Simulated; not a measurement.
## Run report: C2H2FGe, energy and gradient calculation

System: C2H2FGe, multiplicity 2, SMILES C#[C][GeH][F].
Method: HF/STO-3G, UHF.

The geometry comes from this level: PBE0-D4/def2-TZVP. Figures and captions count atoms from 1; the log counts them from 0 in places.

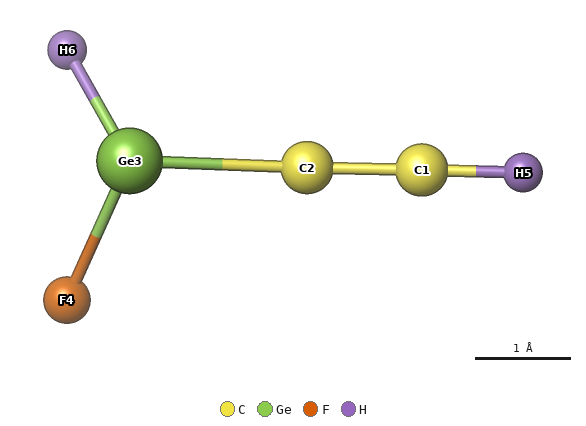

**Figure 1.** The input geometry (ball-and-stick view, seen on its broad side; atoms are numbered from 1 in the order of the input). Sticks mark near contacts. Bond lengths as drawn: C–C 1.21 Å, C–Ge 1.89 Å, C–H 1.07 Å, F–Ge 1.74 Å and Ge–H 1.55 Å.

Input file
```yaml
crystal:
  periodic: [false, false, false]
  atoms:
    - symbol: C
      position_ang: [-0.259200, 0.074500, -1.769000]
    - symbol: C
      position_ang: [0.006200, 0.034600, -0.591400]
    - symbol: Ge
      position_ang: [0.661100, -0.021100, 1.180400]
    - symbol: F
      position_ang: [-0.021800, -1.442400, 1.919600]
    - symbol: H
      position_ang: [-0.516900, 0.107000, -2.803300]
    - symbol: H
      position_ang: [0.172500, 1.183400, 2.017600]
basis:
  gaussian:
    orbitals: STO-3G
magnetization:
  spin_polarized: true
  initial_magnetization: 1
accuracy: high
hamiltonian:
  xc: hf
output: {forces: true, orbitals: {seedname: orbitals}}
```

Run as:
```bash
dft run job.yaml --threads 1 --pin off --max-ram 2610MiB --events-out events.jsonl --progress --plain --runs-dir runs
```

The program's output
```
Functional definition: HF
  name "HF"
  exchange = exact_x
  correlation = 0
581 factors; integrals over basis functions are off by at most 1.3e-8 eV
mean field evaluation 1: about -60560.9808 eV, gradient 1.3e1 eV
mean field evaluation 2: about -60561.0285 eV, gradient 1.3e1 eV
mean field evaluation 4: about -60563.1456 eV, gradient 1.6e0 eV
mean field evaluation 8: about -60563.2116 eV, gradient 3.4e-1 eV
mean field evaluation 16: about -60563.2770 eV, gradient 3.9e-2 eV
mean field evaluation 32: about -60563.1681 eV, gradient 2.3e-1 eV
mean field evaluation 64: about -60563.1986 eV, gradient 3.0e-1 eV
mean field -60563.27712830 eV, -2225.6593832015 hartree, gradient 4.6e-8 eV, S^2 0.982411; 1 other end points of the search recorded, 0 dependent functions left out
the calculation of the forces begins
reference -60563.27712830 eV, -2225.6593832015 hartree; 28, 27 occupied and 7, 8 virtual orbitals, 581 factors
Total energy: -60563.27712830 eV, -2225.6593832015 hartree
Atom 0 at    -0.259200     0.074500    -1.769000 Å, force     0.333374    -0.078486     1.690079 eV/Å
Atom 1 at     0.006200     0.034600    -0.591400 Å, force     0.326355     0.149154     0.071733 eV/Å
Atom 2 at     0.661100    -0.021100     1.180400 Å, force    -1.880342     0.323851     0.065365 eV/Å
Atom 3 at    -0.021800    -1.442400     1.919600 Å, force     0.598787     1.112721    -0.588805 eV/Å
Atom 4 at    -0.516900     0.107000    -2.803300 Å, force    -0.003082    -0.000276    -0.017087 eV/Å
Atom 5 at     0.172500     1.183400     2.017600 Å, force     0.624908    -1.506963    -1.221285 eV/Å
Dipole moment:     0.251668     0.192176    -0.034943 e Å
```

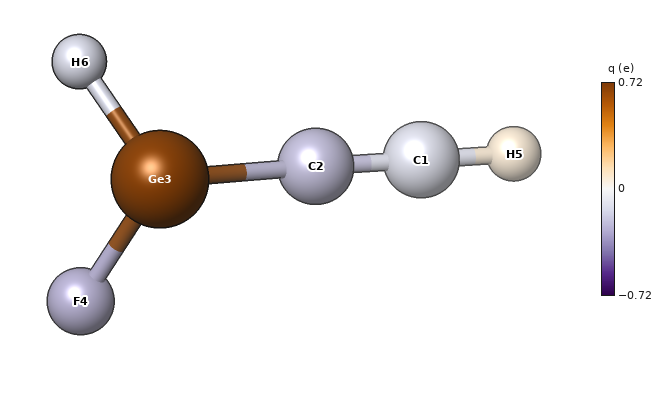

**Figure 2.** Mulliken charges, as the colour of each atom (ball-and-stick view, seen at a tilt; atoms are numbered from 1 in the order of the input). By element: C −0.25 to −0.13, Ge +0.69, F −0.29 and H −0.12 to +0.10 e.

Key numbers

```csv
quantity,value
outcome,converged
total energy,−2225.659383 hartree
basis functions,35
largest force,2.038 eV/Å
⟨S²⟩,0.982
SCF solution under orbital rotations,stable
HOMO (either spin),−6.93 eV
LUMO (either spin),4.35 eV
dipole moment,1.53 D
hardware,"1 thread of Arm Neoverse V2, 24 GiB of memory available, shared host"
wall time,1.1 s
peak memory,0.28 GiB
```

Notes

⟨S²⟩ is 0.98 against 0.75 for a pure state: the solution is spin-contaminated.
